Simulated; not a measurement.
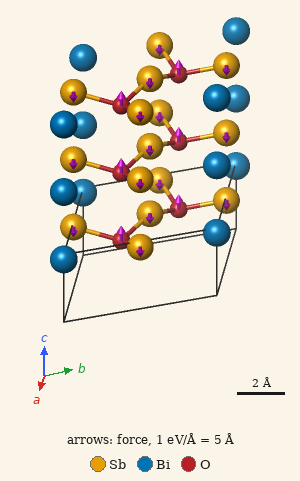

Starting geometry of a crystal of BiSb₃O₂ (a generated structure, set up in P6mm) with the computed forces as purple arrows. A ball-and-stick model of the cell of the calculation, repeated 1 × 1 × 3 with one cell outlined, seen from a free direction.

Method: DFT PBE, scalar-relativistic, plane waves, PAW. Set-up: plane-wave cutoff 420 eV; k-point mesh 6 × 6 × 12; occupations gaussian; smearing width 0.1 eV; no spin polarisation; cell and atoms relaxed; force threshold 0.01 eV/Å; at most 80 steps.

> What follows when this structure is relaxed?

It isn't relaxed: the largest force vector, on O atoms, is 0.14 eV/Å. The atoms end up moving mostly along the starting forces (cosine between the two patterns 0.90). After 6 accepted moves (9 points after the start) the energy has fallen by 78.8 meV per cell of the calculation. Largest force component: 0.14 eV/Å at the start, 0.00013 eV/Å at the end. The pressure goes from −0.07 to 0.00 GPa. The line search rejected the trial step at point 4 of the run, counted from 0. At 2 points the geometry stayed and the basis and grid were re-selected for the new cell (energy shift of 6.2 meV per cell of the calculation at most each time). The largest moves relative to the cell, 0.35 Å, are those of O atoms. Largest moves by element: O 0.35 Å, Bi 0.21 Å, Sb 0.17 Å. The volume changes by +3.0 %, with a = b 7.245 → 7.400 Å (+2.1 %), c 3.204 → 3.162 Å (−1.3 %). Among the contacts that change: O–Sb 2.157 → 2.136 Å. Among the angles between lasting bonds that change: O–Sb–O 151.8° → 180.0°, Sb–O–Sb 114.3° → 120.0°. The space group (tolerance 0.01 Å) goes from P6mm (No. 183) to P6/mmm (No. 191).

The PBE cell relaxation behind this (6 atoms in its input) needed 4.1 min of wall time on one thread of Intel Xeon Platinum 8488C (Sapphire Rapids), with a peak memory of 0.61 GiB. Command: `dft run input.yaml --threads 1 --pin off --max-ram 2560MiB --backend cpu --events-out ev --progress --plain --runs-dir out`. The host was shared, so the time is rough. The program was a development build.
